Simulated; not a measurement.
Run report: V₃MoB, single-point calculation

V₃MoB (R-3m, 5 atoms in the cell), computed with DFT, PBE, plane waves, PAW, no spin polarisation.

The structure was made by swapping elements on the sites of another compound; it need not be a known phase. Figures and captions count atoms from 1; the log counts them from 0 in places.

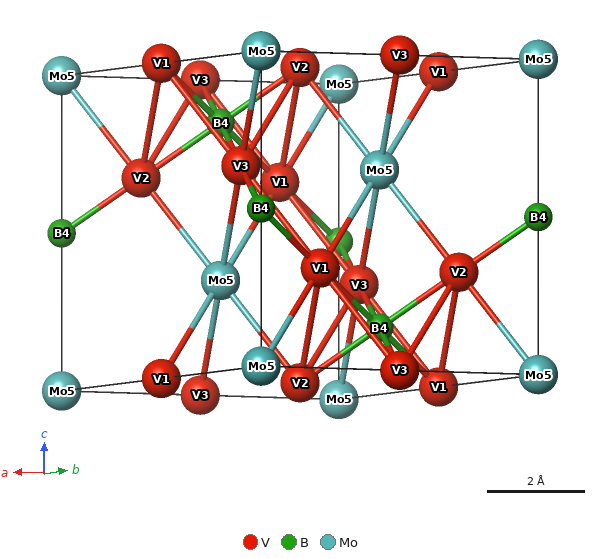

*The input geometry (ball-and-stick view of the cell 3 times as large as that of the calculation, set on its symmetry axes, seen at an oblique angle; atoms are numbered from 1 in the order of the input). An atom can appear more than once, as a periodic image.*

Key numbers:

```json
{"quantity": "outcome", "value": "converged"}
{"quantity": "space group (tolerance 0.01 Å)", "value": "R-3m (166)"}
{"quantity": "electrons treated", "value": "56"}
{"quantity": "free energy", "value": "−13848.5306 eV"}
{"quantity": "Fermi energy", "value": "15.725 eV"}
{"quantity": "gap on the k-point mesh", "value": "none (metallic)"}
{"quantity": "pressure", "value": "0.00 GPa"}
{"quantity": "largest force (length of the vector)", "value": "under 0.001 eV/Å"}
{"quantity": "hardware", "value": "1 thread of Arm Neoverse V2, 24 GiB of memory available, shared host"}
{"quantity": "wall time", "value": "85 s"}
{"quantity": "peak memory", "value": "1.2 GiB"}
```

Remarks:

Settings chosen away from the usual ones: scf.algorithm set to direct_min. The run has no spin polarisation, so a magnetic state may lie lower.

The input:
```yaml
crystal:
  lattice:
    - [2.9581837083, 1.7079081603, 2.1900590267]
    - [-2.9581837083, 1.7079081603, 2.1900590267]
    - [0.0, -3.4158163206, 2.1900590267]
  atoms:
    - { symbol: V, position: [0.0, 0.5, 0.5] }
    - { symbol: V, position: [0.5, 0.0, 0.5] }
    - { symbol: V, position: [0.5, 0.5, 0.0] }
    - { symbol: B, position: [0.5, 0.5, 0.5] }
    - { symbol: Mo, position: [0.0, 0.0, 0.0] }
basis:
  ecutwfc: 420
kpoints:
  mp_grid: { grid: [12, 12, 12] }
hamiltonian:
  xc: pbe
scf:
  occupations: { method: gaussian, width: 0.1 }
  algorithm: direct_min
output:
  forces: true
  eigenvalues: true
  stress: true
```

Launch command:
```bash
dft run input.yaml --threads 1 --pin off --max-ram 2560MiB --backend cpu --events-out ev --progress --plain --runs-dir out
```

What the program printed:
```
Engine: dft, aarch64-unknown-linux-gnu
Pseudopotentials: kind: paw
Pseudopotential: V, paw, valence charge 13, recommended cutoff 420 eV (normal), V.paw
Pseudopotential: B, paw, valence charge 3, recommended cutoff 420 eV (normal), B.paw
Pseudopotential: Mo, paw, valence charge 14, recommended cutoff 420 eV (normal), Mo.paw
Functional definition: PBE
  parameter kappa = 0.804
  parameter beta = 0.06672455060314922
  exchange = pbe_x(kappa = kappa, mu = beta*pi^2/3)
  correlation = pbe_c(beta = beta)
Crystal: 5 atoms, lattice volume = 66.389 Å³
Basis set: ecut = 420 eV, 1279 PW (Γ), exchange–correlation on 60×60×60 points (8 copies of the dense FFT grid, shifted against one another)
Bands: 34, of which v1, the nominal top of the filled ones, is band 28 counted from 1 (27 counted from 0)
Symmetry: 12 space group operations
Space group: R-3m (ITA 166), of the structure as read, at distance tolerance 4.0e-5 Å
k-points: 189 of 1728
Non-local potential: V, projectors of the file, l = 0: 3, l = 1: 2, l = 2: 3, l = 3: 1
Non-local potential: B, projectors of the file, l = 0: 2, l = 1: 2, l = 2: 1
Non-local potential: Mo, projectors of the file, l = 0: 3, l = 1: 2, l = 2: 2, l = 3: 1
PAW form: soft (Blöchl's): semilocal exchange-correlation on the pseudo side does not see the compensation charge
PAW one-centre angular grid: V, 590 points (default); XC on 64 Gauss nodes
PAW one-centre angular grid: B, 110 points (default); XC on 64 Gauss nodes
PAW one-centre angular grid: Mo, 590 points (default); XC on 64 Gauss nodes
Initial density: superposition of atomic densities (neutral atoms: chi_scale 0, normalization atom), corrected by the library's trained network
Initial wavefunctions: pseudopotential atomic-orbital guess
Functional: x = pbe(κ = 0.804, μ = 0.2195149727645171), c = pbe(β = 0.06672455060314922)
SCF iter   1: F=—  HF=-13848.535163 eV  |F-HF|=—  |Δ(HF+E_count)|=         —  Δρ=8.94e-3  dr2=2.41e-2  ethr=1.77e-3  ⟨swp⟩=4.9  Hψ=25291  notcnv=0
preconditioner: auto → Kerker (q_TF=auto, 2.652 Å⁻¹)  [metal: Δε(μ)=0.011 eV  Ē_g=3.535 eV  σ=0.100 eV  W_gap=0.06  n_scr=24 (ndim 8)  ℏωp=22.3 eV  f_vac=0.000  D(μ)=4.92/eV (n_scr^D=56)]
SCF iter   2: F=—  HF=-13848.531531 eV  |F-HF|=—  |Δ(HF+E_count)|=   3.63e-3  Δρ=2.20e-3  dr2=4.23e-3  ethr=4.30e-5  ⟨swp⟩=4.1  Hψ=15977  notcnv=0  defer=1
iter 3 solved again at ethr=1.49e-7 eV; its pass at ethr=7.55e-6 eV (dr2=8.35e-5 eV) is discarded
SCF iter   3: F=—  HF=-13848.530607 eV  |F-HF|=—  |Δ(HF+E_count)|=   9.24e-4  Δρ=4.32e-4  dr2=1.13e-4  ethr=1.49e-7  ⟨swp⟩=5.1  Hψ=30591  notcnv=0
eigensolver tolerance schedule calibrated: the retry pair's looser diagonalisation under-reported the residual by θ = 0.26 (0.15/decade); ethr = c·dr2/N_el runs at the constant in force after the calibration composes with the one it found (an armed cap, an earlier calibration), c = 4.2e-2
SCF iter   4: F=—  HF=-13848.530571 eV  |F-HF|=—  |Δ(HF+E_count)|=   3.66e-5  Δρ=8.09e-5  dr2=5.15e-6  ethr=8.56e-8  ⟨swp⟩=3.3  Hψ=14372  notcnv=0
SCF iter   5: F=—  HF=-13848.530569 eV  |F-HF|=—  |Δ(HF+E_count)|=   1.84e-6  Δρ=1.78e-5  dr2=1.83e-7  ethr=3.90e-9  ⟨swp⟩=3.3  Hψ=14208  notcnv=0
SCF iter   6: F=-13848.530569 eV  HF=-13848.530569 eV  |F-HF|=1.38e-8  |Δ(HF+E_count)|=   3.22e-8  Δρ=5.12e-6  dr2=1.55e-8  ethr=1.38e-10  ⟨swp⟩=4.9  Hψ=18471  notcnv=0
SCF 1 converged in 6 iterations: F = -13848.530569 eV  dr2 = 1.55e-8
  Residual-converged pass: ⟨swp⟩=3.0  Hψ=13019  notcnv=0  max |occ|·‖R‖ = 6.6e-6 eV (tolerance 6.7e-6 eV)  dr2=1.55e-8  dr2_onsite=2.39e-9  max |Δocc| = 7.6e-9
  greatest PAW one-centre occupation: 1.000 electrons in one spin orbital (limit 2), on the V atom at site 2 (counted from 0), in its partial waves of l = 0
SCF converged after 6 iterations
Stability not checked: this state was not tested for a lower state beside it, because a direct minimisation reached the state, and no test of it is asked (direct_minimisation; see scf.lower_state_search)
Free energy (F): -13848.530569 eV
Harris-Foulkes:  -13848.530569 eV  (|F-HF|=1.38e-8)
Internal energy: -13848.504980 eV  (E = F + TS)
E sigma→0 (E₀):  -13848.517775 eV
Entropy (-TS):   -0.025589 eV (-5.118 meV/atom)
Fermi energy:    15.725385 eV
--- Per-component energies (eV) ---
  E_band       = -569.260942
  E_kinetic    = 1495.656097
  E_local      = -3836.734172  (includes V_loc(G=0)·N_el)
  E_nonlocal   = 14.871638
  E_hartree    = 1627.560605
  E_xc         = -606.505979
  E_vxc        = -762.544317  (∫ρ·V_xc dr)
  E_paw        = -6615.632632  (= ΣΔE_a)
  E_vpaw       = -735.622573  (= ΣTr[D̂ρ^β])
  E_aug_tail   = 0.000832  (compensation charges beyond the density's cutoff)
  E_ewald      = -5927.721370
  E_smearing   = -0.025589  (= −TS)
  E_closure    = -0.000000  (closes the sum)
  Σ components = -13848.530569   (vs F -13848.530569, Δ=0.00e0)
--- Forces (eV/Å), atoms counted from 1 ---
  atom   1  V      0.00000000     0.00000000    -0.00000000
  atom   2  V      0.00000000     0.00000000    -0.00000000
  atom   3  V      0.00000000    -0.00000000     0.00000000
  atom   4  B      0.00000000     0.00000000     0.00000000
  atom   5  Mo    -0.00000000    -0.00000000     0.00000000
  max |Σ_I F_I| component: 3.79e-29 eV/Å
--- Stress (GPa, compression-positive) ---
        0.020205       0.000000       0.000000
        0.000000       0.020205       0.000000
        0.000000       0.000000      -0.040354
  P = ⅓ Tr σ = 0.0000 GPa (0.000 kbar)
--- Band table (eV; the first three rows and the last of 189) ---
  k-point 0: bands = ["-48.2379", "-48.1480", "-48.1480", "-44.9115", "-22.2450", "-22.2189", "-22.2189", "-22.0512", "-22.0512", "-22.0487", "-21.8720", "-21.8720", "-21.7669", "-18.9481", "-18.9374", "-18.9374", "6.7789", "11.1399", "12.3161", "12.3161", "12.9965", "13.1579", "13.1579", "15.3005", "15.3005", "15.4275", "15.6849", "15.6849", "16.4445", "17.1953", "17.1953", "18.1597", "18.2852", "18.2852"]
  k-point 1: bands = ["-48.2365", "-48.1494", "-48.1480", "-44.9116", "-22.2413", "-22.2152", "-22.2124", "-22.0534", "-22.0510", "-22.0482", "-21.8761", "-21.8742", "-21.7714", "-18.9503", "-18.9388", "-18.9384", "6.8389", "11.1858", "12.3554", "12.3632", "13.0103", "13.1823", "13.1853", "15.2530", "15.2581", "15.2966", "15.5505", "15.6504", "16.4381", "17.2057", "17.2312", "18.1347", "18.2684", "18.2817"]
  k-point 2: bands = ["-48.2324", "-48.1533", "-48.1480", "-44.9118", "-22.2307", "-22.2048", "-22.1930", "-22.0602", "-22.0510", "-22.0463", "-21.8880", "-21.8818", "-21.7837", "-18.9571", "-18.9415", "-18.9411", "7.0134", "11.2999", "12.4666", "12.4966", "13.0428", "13.2534", "13.2734", "14.6953", "15.1486", "15.2527", "15.4351", "15.6074", "16.4301", "17.1792", "17.2344", "18.0086", "18.1647", "18.1957"]
  k-point 188: bands = ["-48.1878", "-48.1878", "-48.1568", "-44.9117", "-22.3384", "-22.2191", "-22.2115", "-22.2115", "-21.9752", "-21.9752", "-21.8849", "-21.7822", "-21.7822", "-18.9507", "-18.9408", "-18.9408", "10.7095", "10.7862", "10.8664", "10.8664", "13.0294", "13.8894", "13.8894", "14.8383", "15.1855", "15.1855", "15.5212", "16.1950", "16.1950", "16.3580", "16.3580", "17.1567", "17.9555", "17.9555"]
```
